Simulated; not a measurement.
# Electrostatic potential of 1T-MgBr₂ under 1T-ZnBr₂

1T-MgBr₂ under 1T-ZnBr₂ between vacuum on both sides (PBE-D3(BJ), 18 × 18 k-points in the plane). The curve is the electrostatic potential energy of an electron, averaged over planes parallel to the surface; zero is the valence edge.

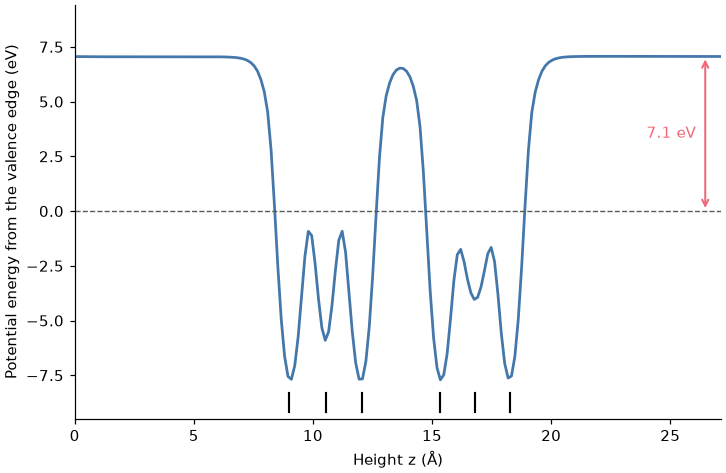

Away from the layers the potential is flat, and its height above the valence edge is the ionisation energy: 7.1 eV on the upper face and 7.0 eV on the lower one. The ticks at the foot mark the six atomic layers, 9.3 Å from the first to the last. Near the atoms the curve depends on how their cores are smoothed; only its flat parts count here. PBE puts the valence edge too high as a rule, so measured ionisation energies tend to be larger. Both sheets share one cell in the plane, so at least one of them is strained.

Values given without a source come from calculations.

Measured cost: 48 s on 4 threads of Intel Xeon at 2.50GHz (Skylake/Cascade Lake), shared host (SCF, bands and DOS, PBE-D3(BJ), MgZnBr4, 6 atoms, k-mesh 18×18×1, cutoff 420 eV).
